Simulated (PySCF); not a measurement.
# C3H9O+ (SMILES C[O+](C)C): HF/6-311G(d,p)

Aim: the vertical ionisation energy of C3H9O+ at HF/6-311G**, from 2 runs. Input form: a Python script.

Program for the calculation: PySCF 2.14.0.

### 1 The molecule

The species is C3H9O+ (13 atoms), meant as a singlet with charge +1. SMILES: `C[O+](C)C`. The coordinates come from a PBE0-D4/def2-TZVP relaxation.

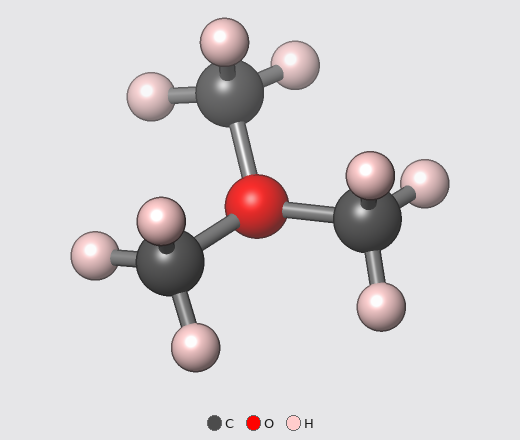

Viewed from a chosen angle; carbon dark grey, oxygen red, hydrogen pink.

### 2 A single-point energy at HF/6-311G(d,p)

calc.py reads:

```python
from pyscf import gto

system = gto.M(
    atom='''
C     -0.934848     1.919017    -1.616283
O     -0.662727    -0.041952     0.316718
C      1.053144     0.646664     2.375197
C     -0.218452    -2.572106    -0.711104
H     -2.423196     1.285959    -2.881643
H     -1.493640     3.632432    -0.632302
H      0.861526     2.149374    -2.599129
H      0.375489     2.434534     3.123906
H      2.968571     0.802945     1.631212
H      0.898565    -0.839605     3.783421
H     -1.747052    -2.940225    -2.031645
H     -0.299711    -3.868647     0.879101
H      1.621763    -2.608578    -1.637826
''',
    unit='bohr',
    max_memory=1860,
    verbose=4,
    spin=0,
    basis='6-311g**',
    charge=1,
)

hf = system.RHF()
hf.conv_tol = 1e-10
hf.kernel()
if not hf.converged:
    hf = hf.newton().run(hf.mo_coeff, hf.mo_occ)

e_tot = hf.e_tot
print('Final energy', e_tot)
```

On the command line:

```bash
$ OMP_NUM_THREADS=1 python calc.py
```

Log:

```text
PySCF version 2.14.0

[INPUT] num. atoms = 13
[INPUT] num. electrons = 34
[INPUT] charge = 1
[INPUT] spin (= nelec alpha-beta = 2S) = 0
[INPUT] symmetry False subgroup None
[INPUT] Mole.unit = bohr
[INPUT] Symbol           X                Y                Z      unit          X                Y                Z       unit  Magmom
[INPUT]  1 C     -0.494700257274   1.015500063768  -0.855300129997 AA   -0.934848000000   1.919017000000  -1.616283000000 Bohr   0.0
[INPUT]  2 O     -0.350700025461  -0.022200042353   0.167599947888 AA   -0.662727000000  -0.041952000000   0.316718000000 Bohr   0.0
[INPUT]  3 C      0.557299804617   0.342199851922   1.256900123846 AA    1.053144000000   0.646664000000   2.375197000000 Bohr   0.0
[INPUT]  4 C     -0.115599820080  -1.361099879271  -0.376300031394 AA   -0.218452000000  -2.572106000000  -0.711104000000 Bohr   0.0
[INPUT]  5 H     -1.282300100793   0.680500196977  -1.524899805607 AA   -2.423196000000   1.285959000000  -2.881643000000 Bohr   0.0
[INPUT]  6 H     -0.790400249319   1.922200234617  -0.334599808819 AA   -1.493640000000   3.632432000000  -0.632302000000 Bohr   0.0
[INPUT]  7 H      0.455899925815   1.137399738544  -1.375399835041 AA    0.861526000000   2.149374000000  -2.599129000000 Bohr   0.0
[INPUT]  8 H      0.198700221751   1.288299912010   1.653099864256 AA    0.375489000000   2.434534000000   3.123906000000 Bohr   0.0
[INPUT]  9 H      1.570900122198   0.424900195622   0.863200216579 AA    2.968571000000   0.802945000000   1.631212000000 Bohr   0.0
[INPUT] 10 H      0.475500120530  -0.444299832174   2.002100172516 AA    0.898565000000  -0.839605000000   3.783421000000 Bohr   0.0
[INPUT] 11 H     -0.924500104692  -1.555900064977  -1.075100234680 AA   -1.747052000000  -2.940225000000  -2.031645000000 Bohr   0.0
[INPUT] 12 H     -0.158600231062  -2.047199829494   0.465200215297 AA   -0.299711000000  -3.868647000000   0.879101000000 Bohr   0.0
[INPUT] 13 H      0.858200021113  -1.380400030507  -0.866700194652 AA    1.621763000000  -2.608578000000  -1.637826000000 Bohr   0.0

nuclear repulsion = 147.036568702941
number of shells = 68
number of NR pGTOs = 196
number of NR cGTOs = 126
basis = 6-311g**
ecp = {}

******** <class 'pyscf.scf.hf.RHF'> ********
method = RHF
initial guess = minao
damping factor = 0
level_shift factor = 0
DIIS = <class 'pyscf.scf.diis.CDIIS'>
diis_start_cycle = 1
diis_space = 8
diis_damp = 0
SCF conv_tol = 1e-10
SCF conv_tol_grad = None
SCF max_cycles = 50
direct_scf = True
direct_scf_tol = 1e-13
Set gradient conv threshold to 1e-05
Initial guess from minao.
init E= -194.232544557897
  HOMO = -0.348922296833361  LUMO = 0.0872995110498991  gap/eV = 11.87020
cycle= 1 E= -193.378957141174  delta_E= 0.854  |g|= 0.541  |ddm|= 2.28
  HOMO = -0.773968758509408  LUMO = -0.0761601314570761  gap/eV = 18.98834
cycle= 2 E= -193.465141770953  delta_E= -0.0862  |g|= 0.206  |ddm|= 0.54
  HOMO = -0.700291848556418  LUMO = -0.0374718428991692  gap/eV = 18.03625
cycle= 3 E= -193.474574149203  delta_E= -0.00943  |g|= 0.0437  |ddm|= 0.152
  HOMO = -0.708133449087534  LUMO = -0.035083033577898  gap/eV = 18.31463
cycle= 4 E= -193.47518118623  delta_E= -0.000607  |g|= 0.0194  |ddm|= 0.0543
  HOMO = -0.706170251062492  LUMO = -0.0349995847233231  gap/eV = 18.26348
cycle= 5 E= -193.475246191969  delta_E= -6.5e-05  |g|= 0.0022  |ddm|= 0.0104
  HOMO = -0.706571721891521  LUMO = -0.0350199009597425  gap/eV = 18.27386
cycle= 6 E= -193.475248489589  delta_E= -2.3e-06  |g|= 0.000484  |ddm|= 0.00321
  HOMO = -0.706562119246573  LUMO = -0.0349989243856967  gap/eV = 18.27417
cycle= 7 E= -193.475248653886  delta_E= -1.64e-07  |g|= 0.000129  |ddm|= 0.000939
  HOMO = -0.706559944644322  LUMO = -0.0349979412556358  gap/eV = 18.27413
cycle= 8 E= -193.475248666343  delta_E= -1.25e-08  |g|= 1.69e-05  |ddm|= 0.000289
  HOMO = -0.706559461221147  LUMO = -0.0349980759048982  gap/eV = 18.27412
cycle= 9 E= -193.47524866651  delta_E= -1.66e-10  |g|= 4.25e-06  |ddm|= 2.75e-05
  HOMO = -0.706559673080601  LUMO = -0.034997989326687  gap/eV = 18.27412
cycle= 10 E= -193.47524866652  delta_E= -1.06e-11  |g|= 6.78e-07  |ddm|= 6.79e-06
  HOMO = -0.706559698027142  LUMO = -0.034997985271346  gap/eV = 18.27413
Extra cycle  E= -193.47524866652  delta_E= 4.55e-13  |g|= 2.6e-07  |ddm|= 7.61e-07
converged SCF energy = -193.47524866652
Final energy -193.47524866651986
```

It took 5.7 s on 1 thread of Intel Xeon Platinum 8259CL at 2.50GHz (Skylake/Cascade Lake), shared host; peak memory 0.36 GiB.

### 3 Doublet [C3H9O]2+ at the same level

job.py reads:

```python
from pyscf import gto, scf

mol = gto.M(
    atom='''
C     -0.934848     1.919017    -1.616283
O     -0.662727    -0.041952     0.316718
C      1.053144     0.646664     2.375197
C     -0.218452    -2.572106    -0.711104
H     -2.423196     1.285959    -2.881643
H     -1.493640     3.632432    -0.632302
H      0.861526     2.149374    -2.599129
H      0.375489     2.434534     3.123906
H      2.968571     0.802945     1.631212
H      0.898565    -0.839605     3.783421
H     -1.747052    -2.940225    -2.031645
H     -0.299711    -3.868647     0.879101
H      1.621763    -2.608578    -1.637826
''',
    max_memory=1860,
    basis='6-311g**',
    verbose=4,
    unit='bohr',
    spin=1,
    charge=2,
)

hf = scf.UHF(mol)
hf.conv_tol = 1e-10
hf.kernel()
if not hf.converged:
    hf = hf.newton().run(hf.mo_coeff, hf.mo_occ)

e_tot = hf.e_tot
print('E = %.10f Eh' % e_tot)
```

On the command line:

```bash
$ OMP_NUM_THREADS=1 python job.py
```

Log:

```text
PySCF version 2.14.0

[INPUT] num. atoms = 13
[INPUT] num. electrons = 33
[INPUT] charge = 2
[INPUT] spin (= nelec alpha-beta = 2S) = 1
[INPUT] symmetry False subgroup None
[INPUT] Mole.unit = bohr
[INPUT] Symbol           X                Y                Z      unit          X                Y                Z       unit  Magmom
[INPUT]  1 C     -0.494700257274   1.015500063768  -0.855300129997 AA   -0.934848000000   1.919017000000  -1.616283000000 Bohr   0.0
[INPUT]  2 O     -0.350700025461  -0.022200042353   0.167599947888 AA   -0.662727000000  -0.041952000000   0.316718000000 Bohr   0.0
[INPUT]  3 C      0.557299804617   0.342199851922   1.256900123846 AA    1.053144000000   0.646664000000   2.375197000000 Bohr   0.0
[INPUT]  4 C     -0.115599820080  -1.361099879271  -0.376300031394 AA   -0.218452000000  -2.572106000000  -0.711104000000 Bohr   0.0
[INPUT]  5 H     -1.282300100793   0.680500196977  -1.524899805607 AA   -2.423196000000   1.285959000000  -2.881643000000 Bohr   0.0
[INPUT]  6 H     -0.790400249319   1.922200234617  -0.334599808819 AA   -1.493640000000   3.632432000000  -0.632302000000 Bohr   0.0
[INPUT]  7 H      0.455899925815   1.137399738544  -1.375399835041 AA    0.861526000000   2.149374000000  -2.599129000000 Bohr   0.0
[INPUT]  8 H      0.198700221751   1.288299912010   1.653099864256 AA    0.375489000000   2.434534000000   3.123906000000 Bohr   0.0
[INPUT]  9 H      1.570900122198   0.424900195622   0.863200216579 AA    2.968571000000   0.802945000000   1.631212000000 Bohr   0.0
[INPUT] 10 H      0.475500120530  -0.444299832174   2.002100172516 AA    0.898565000000  -0.839605000000   3.783421000000 Bohr   0.0
[INPUT] 11 H     -0.924500104692  -1.555900064977  -1.075100234680 AA   -1.747052000000  -2.940225000000  -2.031645000000 Bohr   0.0
[INPUT] 12 H     -0.158600231062  -2.047199829494   0.465200215297 AA   -0.299711000000  -3.868647000000   0.879101000000 Bohr   0.0
[INPUT] 13 H      0.858200021113  -1.380400030507  -0.866700194652 AA    1.621763000000  -2.608578000000  -1.637826000000 Bohr   0.0

nuclear repulsion = 147.036568702941
number of shells = 68
number of NR pGTOs = 196
number of NR cGTOs = 126
basis = 6-311g**
ecp = {}

******** <class 'pyscf.scf.uhf.UHF'> ********
method = UHF
initial guess = minao
damping factor = 0
level_shift factor = 0
DIIS = <class 'pyscf.scf.diis.CDIIS'>
diis_start_cycle = 1
diis_space = 8
diis_damp = 0
SCF conv_tol = 1e-10
SCF conv_tol_grad = None
SCF max_cycles = 50
direct_scf = True
direct_scf_tol = 1e-13
number electrons alpha = 17  beta = 16
Set gradient conv threshold to 1e-05
init E= -194.232544557897
[... the frontier-level lines of each cycle are left out ...]

cycle= 1 E= -192.606405846465  delta_E= 1.63  |g|= 0.594  |ddm|= 1.61
cycle= 2 E= -192.785177733505  delta_E= -0.179  |g|= 0.328  |ddm|= 0.583
cycle= 3 E= -192.831712065451  delta_E= -0.0465  |g|= 0.108  |ddm|= 0.191
cycle= 4 E= -192.840332689289  delta_E= -0.00862  |g|= 0.0469  |ddm|= 0.0814
cycle= 5 E= -192.845288861391  delta_E= -0.00496  |g|= 0.0328  |ddm|= 0.0545
cycle= 6 E= -192.84863226319  delta_E= -0.00334  |g|= 0.0082  |ddm|= 0.0715
cycle= 7 E= -192.848783611708  delta_E= -0.000151  |g|= 0.00364  |ddm|= 0.0139
cycle= 8 E= -192.848809950381  delta_E= -2.63e-05  |g|= 0.00113  |ddm|= 0.00817
cycle= 9 E= -192.848812132739  delta_E= -2.18e-06  |g|= 0.000384  |ddm|= 0.00221
cycle= 10 E= -192.848812390282  delta_E= -2.58e-07  |g|= 9.73e-05  |ddm|= 0.000781
cycle= 11 E= -192.848812404183  delta_E= -1.39e-08  |g|= 3.64e-05  |ddm|= 0.000169
cycle= 12 E= -192.848812405837  delta_E= -1.65e-09  |g|= 1.39e-05  |ddm|= 5.41e-05
cycle= 13 E= -192.848812406086  delta_E= -2.49e-10  |g|= 6.62e-06  |ddm|= 2.58e-05
cycle= 14 E= -192.848812406145  delta_E= -5.92e-11  |g|= 1.16e-06  |ddm|= 1.18e-05
Extra cycle  E= -192.848812406149  delta_E= -3.3e-12  |g|= 6.82e-07  |ddm|= 1.29e-06
converged SCF energy = -192.848812406149  <S^2> = 0.76738329  2S+1 = 2.0173084
E = -192.8488124061 Eh
```

Wall time 8.1 s (1 thread of Intel Xeon Platinum 8259CL at 2.50GHz (Skylake/Cascade Lake), shared host); peak memory 0.35 GiB.

### 4 Summary of results

At HF/6-311G**:

```
                                             quantity          value
                         singlet C3H9O+: total energy  -193.47525 Eh
                          singlet C3H9O+: HOMO energy      -19.23 eV
                          singlet C3H9O+: LUMO energy       -0.95 eV
                        singlet C3H9O+: HOMO–LUMO gap       18.27 eV
                      doublet [C3H9O]2+: total energy  -192.84881 Eh
doublet [C3H9O]2+: HOMO energy (highest over α and β)      -27.10 eV
 doublet [C3H9O]2+: LUMO energy (lowest over α and β)      -14.45 eV
                              doublet [C3H9O]2+: ⟨S²⟩          0.767
 vertical ionisation energy (to the doublet dication)      17.046 eV
```

In words: The vertical ionisation energy comes to 17.05 eV (393 kcal/mol). −ε(HOMO) before ionisation, 19.23 eV, is 2.18 eV above this ionisation energy. Mulliken charges (singlet C3H9O+) run from -0.41 on O2 to +0.17 on H5.
